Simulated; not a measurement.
# GaAs wire along [100], 14 atoms a period, H-terminated: bands under strain, part 2 of 4

What gap, if any, does the GaAs wire along [100], 14 atoms a period, H-terminated have, and how does it change under strain?

DFT PBE, plane waves, PAW; relaxation of a wire's period (the session's first sound run).

So far: Starting point; Relaxation of atoms and period.

**2. Relaxation of atoms and period (continued)**

The steps of the relaxation:

| step | energy less that of the first step (eV) | largest force component (eV/Å) | pressure (GPa) | volume (Å³) |
| --- | --- | --- | --- | --- |
| 1 | 0.0000 | 1.0751 | -0.18 | 1434.52 |
| 2 | -1.0933 | 0.5354 | -0.12 | 1439.98 |
| 3 | -1.3474 | 0.2176 | -0.09 | 1447.20 |
| 4 | -1.4418 | 0.1248 | -0.05 | 1451.86 |
| 5 | -1.4836 | 0.1005 | -0.02 | 1454.21 |
| 6 | -1.4976 | 0.1096 | -0.03 | 1456.30 |
| 7 | -1.5005 | 0.1054 | 0.02 | 1457.20 |
| 8 | -1.5035 | 0.0425 | 0.00 | 1460.30 |
| 9 | -1.5045 | 0.0211 | -0.01 | 1460.09 |
| 10* | -1.5094 | 0.0212 | 0.00 | 1460.09 |

Relaxation steps marked * repeat the geometry before them on a plane-wave basis chosen anew for their cell, so energy and pressure can jump there.

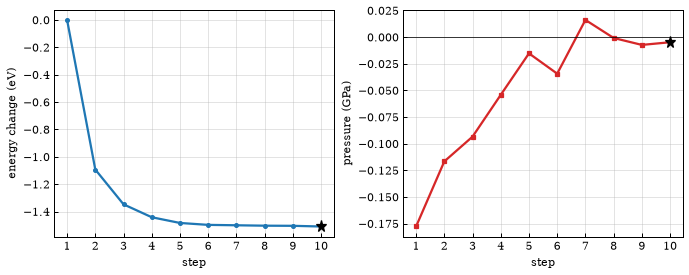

Energy and pressure along the relaxation. Stars mark steps on a basis chosen anew.

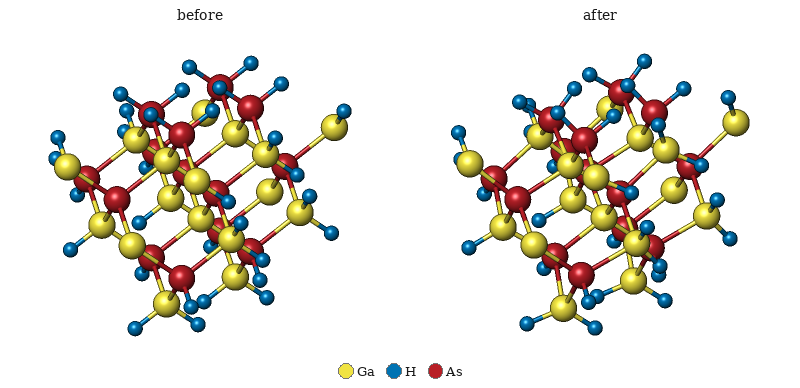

Before and after, at one scale.

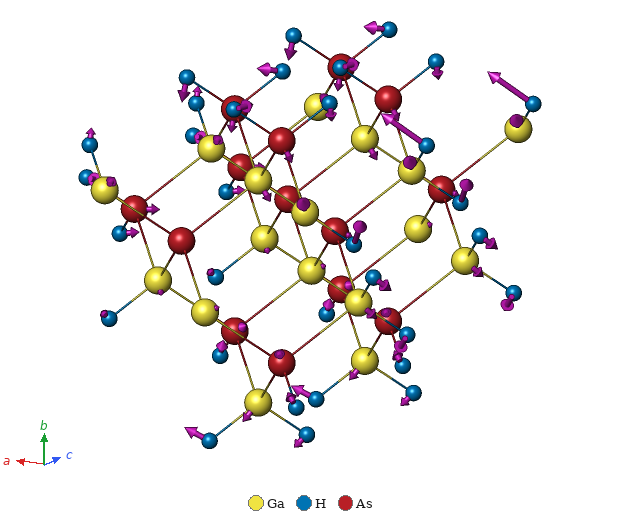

Displacements in the relaxation, exaggerated, measured against the changing cell; the longest in the cell stands for 0.89 Å. 1×1×2 cells are drawn. Some periodic images of atoms are drawn too.

| cell as run | before | after | change |
| --- | --- | --- | --- |
| c (Å) | 5.750 | 5.852 | +1.8 % |

The atoms that moved most (Å, along periodic axes as changes of fractional coordinates times the final cell, across vacuum about the mean position):

| atom | dx | dy | dz | length |
| --- | --- | --- | --- | --- |
| H27 | 0.573 | 0.531 | -0.427 | 0.891 |
| H6 | -0.389 | 0.487 | -0.475 | 0.784 |
| H21 | 0.293 | -0.333 | 0.260 | 0.514 |
| Ga1 | -0.160 | 0.238 | -0.370 | 0.468 |
| H5 | -0.077 | 0.002 | 0.417 | 0.424 |
| H28 | 0.218 | 0.085 | -0.333 | 0.407 |
| H12 | 0.314 | 0.178 | -0.126 | 0.382 |
| H20 | -0.013 | -0.107 | 0.337 | 0.354 |

Final coordinates:

```cif
data_structure
_symmetry_space_group_name_H-M 'P 1'
_symmetry_Int_Tables_number 1
_cell_length_a 15.7950
_cell_length_b 15.7950
_cell_length_c 5.8525
_cell_angle_alpha 90.000
_cell_angle_beta 90.000
_cell_angle_gamma 90.000
_cell_volume 1460.09
loop_
_atom_site_label
_atom_site_type_symbol
_atom_site_fract_x
_atom_site_fract_y
_atom_site_fract_z
_atom_site_occupancy
Ga1 Ga 0.26289 0.65212 0.93670 1
Ga2 Ga 0.45030 0.45711 0.00331 1
Ga3 Ga 0.63774 0.64222 0.03738 1
H4 H 0.31815 0.31705 0.11134 1
H5 H 0.41579 0.78482 0.16558 1
H6 H 0.19066 0.61013 0.07741 1
H7 H 0.69559 0.70621 0.16893 1
As8 As 0.37146 0.36888 0.27721 1
As9 As 0.35760 0.71510 0.25238 1
As10 As 0.54557 0.54563 0.25306 1
H11 H 0.20553 0.50027 0.37662 1
H12 H 0.53267 0.22651 0.31983 1
H13 H 0.70244 0.40055 0.35187 1
H14 H 0.30779 0.76979 0.41820 1
Ga15 Ga 0.26467 0.44359 0.52554 1
Ga16 Ga 0.46148 0.26196 0.47930 1
Ga17 Ga 0.44717 0.62456 0.50210 1
Ga18 Ga 0.63411 0.45008 0.49232 1
H19 H 0.60580 0.76408 0.58607 1
H20 H 0.78388 0.59590 0.65201 1
H21 H 0.23381 0.37622 0.70312 1
H22 H 0.40321 0.20682 0.63535 1
As23 As 0.35710 0.54386 0.75773 1
As24 As 0.53600 0.36927 0.73451 1
As25 As 0.54680 0.71420 0.74111 1
As26 As 0.71359 0.54592 0.76770 1
H27 H 0.25154 0.72843 0.76835 1
H28 H 0.50320 0.79009 0.84882 1
H29 H 0.59683 0.32128 0.88972 1
H30 H 0.77041 0.49134 0.91643 1
```

Numbers from this step:

```
cell length along the wire : 5.852 Å
```

The cell's length comes to 5.852 Å with spin left out.

**3. The wire at its relaxed period**

This step: DFT PBE, plane waves, PAW; bands of a perfect wire.

At the relaxed period the bands are computed along the axis; those that cross an energy going forward count the channels that a perfect wire would open there.

The input, input.yaml:

```yaml
crystal:
  lattice:
    - [15.795, 0.0, 0.0]
    - [0.0, 15.795, 0.0]
    - [0.0, 0.0, 5.8524791006]
  atoms:
    - { symbol: Ga, position: [0.262888839, 0.65211881, 0.936699116] }
    - { symbol: Ga, position: [0.450296267, 0.457110694, 0.003312793] }
    - { symbol: Ga, position: [0.637742941, 0.642216342, 0.037378577] }
    - { symbol: H, position: [0.31815149, 0.317047772, 0.111337129] }
    - { symbol: H, position: [0.415791883, 0.784823222, 0.165578841] }
    - { symbol: H, position: [0.190658298, 0.61013498, 0.077409806] }
    - { symbol: H, position: [0.695587381, 0.706213756, 0.16893284] }
    - { symbol: As, position: [0.371455977, 0.368883824, 0.277208885] }
    - { symbol: As, position: [0.357603005, 0.715098887, 0.252384807] }
    - { symbol: As, position: [0.545572908, 0.5456273, 0.253057264] }
    - { symbol: H, position: [0.205534338, 0.500266651, 0.376624792] }
    - { symbol: H, position: [0.53266755, 0.226514041, 0.319826469] }
    - { symbol: H, position: [0.702439143, 0.400551312, 0.351865026] }
    - { symbol: H, position: [0.307792827, 0.76979183, 0.418203232] }
    - { symbol: Ga, position: [0.26466633, 0.443585709, 0.52553943] }
    - { symbol: Ga, position: [0.461477181, 0.261956883, 0.479300499] }
    - { symbol: Ga, position: [0.447170564, 0.624557752, 0.5020974] }
    - { symbol: Ga, position: [0.634112599, 0.450078283, 0.492321622] }
    - { symbol: H, position: [0.605803486, 0.764083817, 0.586074452] }
    - { symbol: H, position: [0.783875263, 0.595896767, 0.652013695] }
    - { symbol: H, position: [0.2338078, 0.376216701, 0.70311855] }
    - { symbol: H, position: [0.403213319, 0.206815752, 0.635346526] }
    - { symbol: As, position: [0.35709847, 0.543858035, 0.757727702] }
    - { symbol: As, position: [0.535998703, 0.369265953, 0.734513442] }
    - { symbol: As, position: [0.546802514, 0.714200596, 0.74110605] }
    - { symbol: As, position: [0.713590842, 0.545920216, 0.767702893] }
    - { symbol: H, position: [0.251536569, 0.728431906, 0.768351495] }
    - { symbol: H, position: [0.503203253, 0.790092305, 0.848818676] }
    - { symbol: H, position: [0.596832916, 0.321275238, 0.889715861] }
    - { symbol: H, position: [0.770410929, 0.491344515, 0.916432131] }
kpoints:
  mp_grid: { grid: [1, 1, 14] }
  band_path: { path: ["Γ", Z], npoints: 90 }
scf:
  occupations: { method: fermi_dirac, width: 0.05 }
hamiltonian:
  xc: pbe
output:
  dos: { e_range: [-5, 4] }
  write_potential: true
  write_density: true
  volumetric_format: npy
```

Command:

```console
dft run input.yaml --threads 4 --pin off --max-ram 16384MiB --backend cpu --events-out ev --progress --plain --runs-dir out
```

Numbers of over 12 decimals in the logs are rounded to 6 here.

The log of the run:

```text
[...]
Crystal: 30 atoms, lattice volume = 1460.088 Å³
Basis set: ecut = 420 eV, 28595 PW (Γ)
Bands: 136, of which v1, the nominal top of the filled ones, is band 106 counted from 1 (105 counted from 0)
Symmetry: 1 space group operations
[...]
k-points: 8 of 14 (time reversal used)
[...]
SCF iter   1: F=—  HF=-60727.595400 eV  |F-HF|=—  |Δ(HF+E_count)|=         —  Δρ=2.00e-3  dr2=3.75e-1  ethr=1.77e-3  ⟨swp⟩=6.4  Hψ=4416  notcnv=0  defer=61
[...]
SCF iter   9: F=-60727.500629 eV  HF=-60727.500629 eV  |F-HF|=5.62e-9  |Δ(HF+E_count)|=   2.23e-7  Δρ=9.41e-7  dr2=1.59e-8  ethr=4.72e-11  ⟨swp⟩=13.9  Hψ=5213  notcnv=0
SCF 1 converged in 9 iterations: F = -60727.500629 eV  dr2 = 1.59e-8
[...]
NSCF: frozen V_eff on 91 k-points
WARN: The output density's exchange-correlation potential varies sharply where the density is thin. Do not read a vacuum level from v_tot or v_xc, or from such a field of the output density. On a cell that repeats whose density bears no net charge and no dipole along the vacuum's axis use v_es (v_loc + v_h of the components); under efield.dipole_correction with no amplitude use v_es + v_field, which holds any externa [...]
SCF converged after 9 iterations
Free energy (F): -60727.500629 eV
[...]
Internal energy: -60727.500629 eV  (E = F + TS)
E sigma→0 (E₀):  -60727.500629 eV
Fermi energy:    -1.213217 eV
[...]
--- Band table (eV; the first three rows and the last of 8) ---
  k-point 0: bands = [... 102 lower, -3.1530, -2.8991, -2.8198, -2.7311, 0.4195, 0.5023, 0.7540, 0.8117, ... 26 higher]
  k-point 1: bands = [... 102 lower, -3.1610, -2.9072, -2.8223, -2.7396, 0.4228, 0.5142, 0.7398, 0.8289, ... 26 higher]
  k-point 2: bands = [... 102 lower, -3.1816, -2.9308, -2.8319, -2.7623, 0.4131, 0.5446, 0.7093, 0.8477, ... 26 higher]
  k-point 7: bands = [... 102 lower, -3.2149, -3.1066, -3.0409, -2.9443, 0.3132, 0.4181, 0.5455, 0.7703, ... 26 higher]
```

It took 9.9 min on 4 threads of Arm Neoverse V1, shared host; peak memory 9.7 GiB.

Numbers from this step:

```
band gap : 3.044 eV
```

The electronic bands at the labelled points (eV, zero at the Fermi level; v1 is the highest filled band, c1 the lowest empty one):

| point | v4 | v3 | v2 | v1 | c1 | c2 | c3 | c4 |
| --- | --- | --- | --- | --- | --- | --- | --- | --- |
| Γ | -1.94 | -1.69 | -1.61 | -1.52 | 1.63 | 1.72 | 1.97 | 2.02 |
| Z | -2.00 | -1.89 | -1.83 | -1.73 | 1.53 | 1.63 | 1.76 | 1.98 |

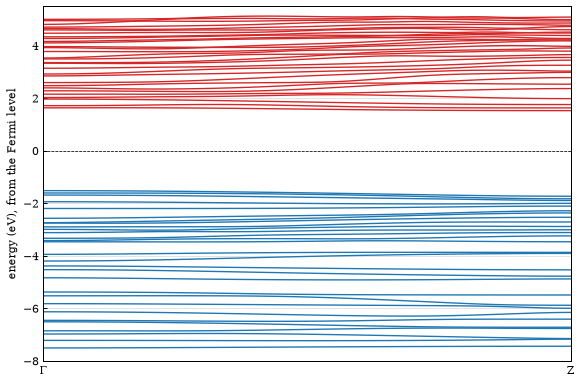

Electronic bands along the path; lines of filled and empty bands in two colours.

The gap is 3.04 eV, with spin left out.

On this path the gap is indirect, 3.04 eV, with the valence top at Γ and the conduction bottom at Z. The least direct gap is 3.15 eV.

(Continued in part 3 of 4.)

[Logs are printed without paths, hosts, clocks, repeated set-up lines and the standing remarks that a program may print on its own settings, such as how far it seeks lower states.]

[Hosts, paths, dates, database ids (printed as entryN), source tags and the programs' standing remarks are cut or masked in the printed files.]
